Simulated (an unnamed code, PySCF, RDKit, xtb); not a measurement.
# GaAlGeH5F: a search for the lowest isomer, part 3 of 3

Given the formula GaAlGeH5F and nothing else, which arrangement of the atoms is the most stable in the gas at 298.15 K, and what are its properties?

xtb, the unnamed code and PySCF; isolated molecules. Earlier steps stand in the parts before.

## (14) Density, orbitals and dipole (PBE0/def2-TZVPD)

input.yaml

```yaml
basis:
  gaussian:
    orbitals: def2-TZVPD
crystal:
  periodic: [false, false, false]
  atoms:
    - {symbol: Al, position_ang: [1.017661, -0.904218, -2.362776]}
    - {symbol: F, position_ang: [0.452510, -0.856282, -0.604182]}
    - {symbol: Ga, position_ang: [-1.398320, -0.549679, 0.164330]}
    - {symbol: Ge, position_ang: [-1.417771, -0.456007, -2.844031]}
    - {symbol: H, position_ang: [1.475388, -2.394686, -2.685173]}
    - {symbol: H, position_ang: [1.964781, 0.352873, -2.602880]}
    - {symbol: H, position_ang: [-1.721883, 0.739528, -1.827866]}
    - {symbol: H, position_ang: [-2.441994, -0.238432, -3.977782]}
    - {symbol: H, position_ang: [-2.126838, -1.530795, -1.897445]}
hamiltonian:
  xc: pbe0
output: {forces: true, orbitals: {seedname: orbitals}}
```

The run is started by

```console
$ dft run input.yaml --threads 2 --pin off --max-ram 4350MiB --events-out events.jsonl --progress --plain --runs-dir runs
```

The log of the run, cut to the lines that bear on the results:

```text
Warning: RAYON_NUM_THREADS=2 ignored (pool sized by the plan → 2); use --threads N
Functional definition: PBE0
  name "PBE0"
[...]
1596 factors; their error is unknown
[...]
mean field -118274.97808780 eV, -4346.5252750669 hartree, gradient 3.5e-5 eV, S^2 0.000000; 0 other end points of the search recorded, 0 dependent functions left out
[...]
reference -118274.97812814 eV, -4346.5252765496 hartree; 45, 45 occupied and 191, 191 virtual orbitals, 1596 factors
[...]
Atom 4 at     1.475388    -2.394686    -2.685173 Å, force     0.004273     0.047893     0.027535 eV/Å
Atom 5 at     1.964781     0.352873    -2.602880 Å, force    -0.012834    -0.047965     0.024757 eV/Å
Atom 6 at    -1.721883     0.739528    -1.827866 Å, force    -0.004593    -0.012792    -0.002084 eV/Å
Atom 7 at    -2.441994    -0.238432    -3.977782 Å, force     0.015469    -0.003490     0.021650 eV/Å
Atom 8 at    -2.126838    -1.530795    -1.897445 Å, force     0.000166     0.013767    -0.001189 eV/Å
Dipole moment:    -0.541540     0.082074     0.483851 e Å
```

Run time: 8.4 s. Hardware: 2 threads of Intel Xeon 6975P-C (Granite Rapids), shared host; peak memory 0.94 GiB.

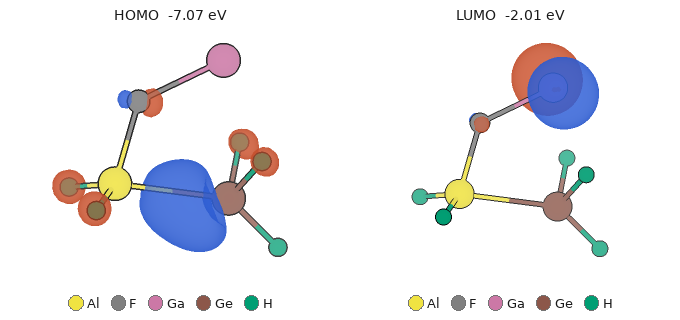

Frontier orbitals of this run, surfaces at ±0.2 Å^-3/2.

## (15) Frequencies after a tight-binding relaxation (GFN2-xTB)

start.xyz

```xyz
9
c645b
Al     1.017661    -0.904218    -2.362776
F      0.452510    -0.856282    -0.604182
Ga    -1.398320    -0.549679     0.164330
Ge    -1.417771    -0.456007    -2.844031
H      1.475388    -2.394686    -2.685173
H      1.964781     0.352873    -2.602880
H     -1.721883     0.739528    -1.827866
H     -2.441994    -0.238432    -3.977782
H     -2.126838    -1.530795    -1.897445
```

The run is started by

```console
$ xtb start.xyz --gfn 2 --ohess tight
```

The log of the run, cut to the lines that bear on the results:

```text
[...]
         ::                     SUMMARY                     ::
         :::::::::::::::::::::::::::::::::::::::::::::::::::::
         :: total energy             -11.611902370103 Eh    ::
         :: gradient norm              0.000058102088 Eh/a0 ::
         :: HOMO-LUMO gap              4.009567107158 eV    ::
         ::.................................................::
         :: SCC energy               -11.641724142603 Eh    ::
         :: -> isotropic ES            0.046328936681 Eh    ::
         :: -> anisotropic ES          0.004833180966 Eh    ::
         :: -> anisotropic XC         -0.001004299942 Eh    ::
         :: -> dispersion             -0.007554883555 Eh    ::
         :: repulsion energy           0.029821772500 Eh    ::
         :: add. restraining           0.000000000000 Eh    ::
         :: total charge               0.000000000000 e     ::
         :::::::::::::::::::::::::::::::::::::::::::::::::::::
[...]
          | TOTAL ENERGY              -11.611902370103 Eh   |
          | TOTAL ENTHALPY            -11.568904574008 Eh   |
          | TOTAL FREE ENERGY         -11.614494879895 Eh   |
          | GRADIENT NORM               0.000058099900 Eh/α |
[...]
```

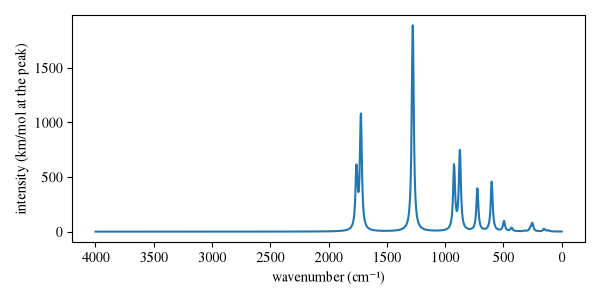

Harmonic infrared spectrum, unscaled, lines broadened by 10 cm⁻¹.

## (16) Electronic excitations (TD-CAM-B3LYP/def2-SVPD)

An in-house driver calls PySCF's response routines at TD-CAM-B3LYP/def2-SVPD; it has no typed input.

The log of the run:

```text
coarse grid: 38848 points
cycle   1  E = -4346.6840239052  dE = -1.316e+00  |g| = 7.195e-01  |ddm| = 2.944e+00
cycle   2  E = -4346.6322941739  dE =  5.173e-02  |g| = 9.739e-01  |ddm| = 1.467e+00
cycle   3  E = -4346.7636490754  dE = -1.314e-01  |g| = 9.982e-02  |ddm| = 7.000e-01
cycle   4  E = -4346.7649773478  dE = -1.328e-03  |g| = 3.280e-02  |ddm| = 1.211e-01
cycle   5  E = -4346.7651499496  dE = -1.726e-04  |g| = 4.072e-03  |ddm| = 4.169e-02
cycle   6  E = -4346.7651547210  dE = -4.771e-06  |g| = 1.799e-03  |ddm| = 8.601e-03
final grid: 76688 points
cycle   7  E = -4346.7651848834  dE = -3.170e-07  |g| = 1.863e-03  |ddm| = 4.909e-03
cycle   8  E = -4346.7651848355  dE =  4.797e-08  |g| = 2.054e-03  |ddm| = 3.351e-03
cycle   9  E = -4346.7651852346  dE = -3.991e-07  |g| = 9.596e-05  |ddm| = 1.837e-03
cycle  10  E = -4346.7651852368  dE = -2.254e-09  |g| = 4.462e-05  |ddm| = 1.204e-04
cycle  11  E = -4346.7651852376  dE = -7.794e-10  |g| = 1.498e-05  |ddm| = 1.061e-04
converged SCF energy = -4346.7651852376

Static polarisability (au): isotropic 99.777, principal 82.161 103.676 113.495

Singlet excitations
state   eV       nm        f      main configurations
  1   4.3984    281.9   0.00273   H->L 0.97
  2   5.1646    240.1   0.10574   H->L+1 0.94
  3   5.5198    224.6   0.02689   H->L+2 0.88
  4   5.9377    208.8   0.02125   H-1->L 0.96
  5   5.9645    207.9   0.07830   H-2->L 0.96
  6   6.2408    198.7   0.00464   H-1->L+1 0.61, H-1->L+2 0.21, H-1->L+4 0.08
  7   6.3906    194.0   0.06319   H->L+3 0.85
  8   6.6263    187.1   0.09807   H-2->L+1 0.68, H->L+4 0.14

Triplet excitations (Tamm-Dancoff, eV): 3.7321 4.4129 4.7485
```

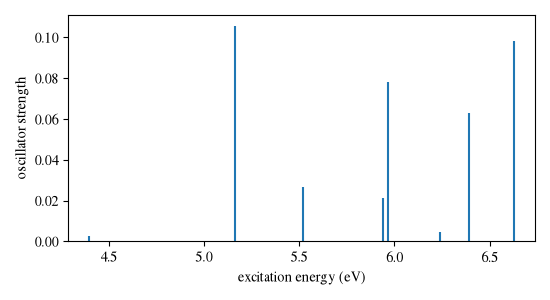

Vertical excitations as sticks.

The roots found:

```csv
excited state,energy (eV),strength
1,4.398,0.0027
2,5.165,0.1057
3,5.520,0.0269
4,5.938,0.0213
5,5.965,0.0783
6,6.241,0.0046
7,6.391,0.0632
8,6.626,0.0981
```

## (17) NMR shieldings (GIAO PBE0/pcSseg-1)

An in-house driver calls PySCF's response routines at GIAO PBE0/pcSseg-1; it has no typed input.

The log of the run:

```text
coarse grid: 38848 points
cycle   1  E = -4345.9035268573  dE = -1.366e+00  |g| = 1.284e+00  |ddm| = 2.786e+00
cycle   2  E = -4345.7438373049  dE =  1.597e-01  |g| = 1.603e+00  |ddm| = 1.580e+00
cycle   3  E = -4346.0194611876  dE = -2.756e-01  |g| = 3.132e-01  |ddm| = 1.007e+00
cycle   4  E = -4346.0336475248  dE = -1.419e-02  |g| = 7.890e-02  |ddm| = 1.992e-01
cycle   5  E = -4346.0342568383  dE = -6.093e-04  |g| = 1.122e-02  |ddm| = 4.969e-02
cycle   6  E = -4346.0342716234  dE = -1.479e-05  |g| = 2.693e-03  |ddm| = 9.225e-03
cycle   7  E = -4346.0342721511  dE = -5.276e-07  |g| = 7.423e-04  |ddm| = 2.177e-03
final grid: 76688 points
cycle   8  E = -4346.0342862638  dE = -5.234e-08  |g| = 9.983e-04  |ddm| = 1.910e-03
cycle   9  E = -4346.0342861943  dE =  6.954e-08  |g| = 1.346e-03  |ddm| = 1.710e-03
cycle  10  E = -4346.0342863753  dE = -1.811e-07  |g| = 7.367e-05  |ddm| = 8.653e-04
cycle  11  E = -4346.0342863763  dE = -9.713e-10  |g| = 2.326e-05  |ddm| = 7.376e-05
converged SCF energy = -4346.0342863763

GIAO shielding tensors (ppm)
atom      isotropic    diamagn.    paramagn.     s11        s22        s33       span
  0 Al     392.184     792.114    -399.929    359.646    388.437    428.471     68.825
  1 F      272.694     476.895    -204.201    206.603    223.136    388.343    181.739
  2 Ga    2129.380    2637.805    -508.424   1990.042   1997.384   2400.714    410.671
  3 Ge    1542.013    2763.751   -1221.737   1394.242   1603.015   1628.784    234.542
  4 H       26.230      27.397      -1.167     23.393     24.287     31.009      7.616
  5 H       26.230      27.569      -1.339     23.393     24.287     31.010      7.616
  6 H       28.201      31.443      -3.241     21.266     28.206     35.132     13.867
  7 H       26.458      29.013      -2.554     20.360     21.256     37.759     17.399
  8 H       28.202      30.721      -2.519     21.274     28.194     35.139     13.865
```

Isotropic shieldings (absolute, not shifts):

```csv
atoms,shielding (ppm)
Al1,392.2
F2,272.7
Ga3,2129.4
Ge4,1542.0
H5,26.23
H6,26.23
H7,28.20
H8,26.46
H9,28.20
```

## (18) The cation at the same geometry (PBE0/def2-TZVPD)

Changes to input.yaml since step 14:

```diff
@@ -1,4 +1 @@
-basis:
-  gaussian:
-    orbitals: def2-TZVPD
 crystal:
@@ -15,4 +12,10 @@
     - {symbol: H, position_ang: [-2.126838, -1.530795, -1.897445]}
+basis:
+  gaussian:
+    orbitals: def2-TZVPD
+total_charge: 1
+magnetization:
+  spin_polarized: true
+  initial_magnetization: 1
 hamiltonian:
-  xc: pbe0
-output: {forces: true, orbitals: {seedname: orbitals}}
+  xc: {name: PBE0}
```

The run is started by

```console
$ dft run input.yaml --threads 2 --pin off --max-ram 4350MiB --events-out events.jsonl --progress --plain --runs-dir runs
```

The log of the run, cut to the lines that bear on the results:

```text
Warning: RAYON_NUM_THREADS=2 ignored (pool sized by the plan → 2); use --threads N
[... 2 set-up lines as earlier in the session ...]
[...]
1596 factors; their error is unknown
[...]
mean field -118266.12612587 eV, -4346.1999714663 hartree, gradient 5.5e-5 eV, S^2 0.756555; 2 other end points of the search recorded, 0 dependent functions left out
reference -118266.12616358 eV, -4346.1999728520 hartree; 45, 44 occupied and 191, 192 virtual orbitals, 1596 factors
Total energy: -118266.12616358 eV, -4346.1999728520 hartree
```

Wall time 18 s (2 threads of Intel Xeon 6975P-C (Granite Rapids), shared host); peak memory 1.2 GiB.

Difference from the parent: 8.85 eV.

## (19) The anion at the same geometry (PBE0/def2-TZVPD)

Changes to input.yaml since step 18:

```diff
@@ -13,9 +13,6 @@
 basis:
-  gaussian:
-    orbitals: def2-TZVPD
-total_charge: 1
-magnetization:
-  spin_polarized: true
-  initial_magnetization: 1
-hamiltonian:
-  xc: {name: PBE0}
+  gaussian: {orbitals: def2-TZVPD}
+total_charge: -1
+magnetization: {spin_polarized: true, initial_magnetization: 1}
+hamiltonian: {xc: pbe0}
+scf: {lower_state_search: "off"}
```

The run is started by

```console
$ dft run input.yaml --threads 2 --pin off --max-ram 4350MiB --events-out events.jsonl --progress --plain --runs-dir runs
```

The log of the run, cut to the lines that bear on the results:

```text
Warning: RAYON_NUM_THREADS=2 ignored (pool sized by the plan → 2); use --threads N
[... 2 set-up lines as earlier in the session ...]
[...]
1596 factors; their error is unknown
[...]
mean field -118275.43683834 eV, -4346.5421338385 hartree, gradient 5.8e-6 eV, S^2 0.755098; 0 other end points of the search recorded, 0 dependent functions left out
reference -118275.43688570 eV, -4346.5421355788 hartree; 46, 45 occupied and 190, 191 virtual orbitals, 1596 factors
Total energy: -118275.43688570 eV, -4346.5421355788 hartree
Checks for a lower state left out: stability, starts, cluster_reference, orbital_swaps, neighbouring_geometries, increment
```

Run time: 9.9 s. Hardware: 2 threads of Intel Xeon 6975P-C (Granite Rapids), shared host; peak memory 1 GiB.

Parent less the species with the added electron: 0.46 eV.

## (20) The triplet at the same geometry (PBE0/def2-TZVPD)

Changes to input.yaml since step 19:

```diff
@@ -13,6 +13,8 @@
 basis:
-  gaussian: {orbitals: def2-TZVPD}
-total_charge: -1
-magnetization: {spin_polarized: true, initial_magnetization: 1}
-hamiltonian: {xc: pbe0}
-scf: {lower_state_search: "off"}
+  gaussian:
+    orbitals: def2-TZVPD
+magnetization:
+  spin_polarized: true
+  initial_magnetization: 2
+hamiltonian:
+  xc: pbe0
```

The run is started by

```console
$ dft run input.yaml --threads 2 --pin off --max-ram 4350MiB --events-out events.jsonl --progress --plain --runs-dir runs
```

The log of the run, cut to the lines that bear on the results:

```text
Warning: RAYON_NUM_THREADS=2 ignored (pool sized by the plan → 2); use --threads N
[... 2 set-up lines as earlier in the session ...]
[...]
1596 factors; their error is unknown
[...]
mean field -118271.40411189 eV, -4346.3939338749 hartree, gradient 2.1e-5 eV, S^2 2.006911; 4 other end points of the search recorded, 0 dependent functions left out
reference -118271.40415425 eV, -4346.3939354315 hartree; 46, 44 occupied and 190, 192 virtual orbitals, 1596 factors
Total energy: -118271.40415425 eV, -4346.3939354315 hartree
```

It took 26 s on 2 threads of Intel Xeon 6975P-C (Granite Rapids), shared host; peak memory 1.2 GiB.

It lies 3.57 eV above the singlet.

## (21) What came out

What follows sums up all 3 parts.

| quantity | value |
| --- | --- |
| lowest structure found | [Ga][F][AlH2][GeH3] ‡, singlet, Cs |
| next finalist | [F]1[AlH2][GeH2][GaH]1 ‡, singlet, 2.0 kcal/mol higher in G |
| share at equilibrium, among the finalists | 96.6 % |
| funnel | 82 starts, 62 minima at GFN2-xTB, 20 screening runs, 4 rescued, 5 relaxed, 3 ranked |
| harmonic wavenumbers, lowest and highest (PBE0-D3(BJ)/def2-SVP) | 68 and 2130 cm⁻¹ |
| rotational constants, same geometry | 0.08582, 0.04434, 0.02992 cm⁻¹ |
| dipole moment (PBE0/def2-TZVPD) | 3.51 D |
| HOMO energy (PBE0/def2-TZVPD) | -7.07 eV |
| LUMO energy (PBE0/def2-TZVPD) | -2.01 eV |
| HOMO–LUMO gap (PBE0/def2-TZVPD) | 5.06 eV |
| lowest excitation (TD-CAM-B3LYP/def2-SVPD) | 4.40 eV (f = 0.003) |
| strongest of the states computed, same level | 5.16 eV (f = 0.106) |
| lowest triplet excitation, same level, Tamm-Dancoff | 3.73 eV |
| vertical ionisation energy | 8.85 eV |
| vertical electron affinity | 0.46 eV |
| vertical triplet less singlet | +3.57 eV |

What this shows: The search ends on `[Ga][F][AlH2][GeH3]` ‡. The margin, 2.0 kcal/mol, is modest. PBE0-D3(BJ)/def2-SVP already puts its bonding pattern lowest among the structures in one piece; HF/def2-SVP and MP2/def2-SVP favour the singlet [F]1[AlH2][GeH2][GaH]1 ‡. 3 minima inside the window were never screened. Lowest found is not proven lowest: the search is finite, and each finalist counts with one conformer. Patterns outside the rules of the enumeration were met only by chance. The lowest isomer need not be the one that is made and kept in a bottle, which depends on barriers.

‡ marks the bonded skeleton alone, with all bonds drawn single: no Lewis structure was assigned that passes a check against the bond lengths.
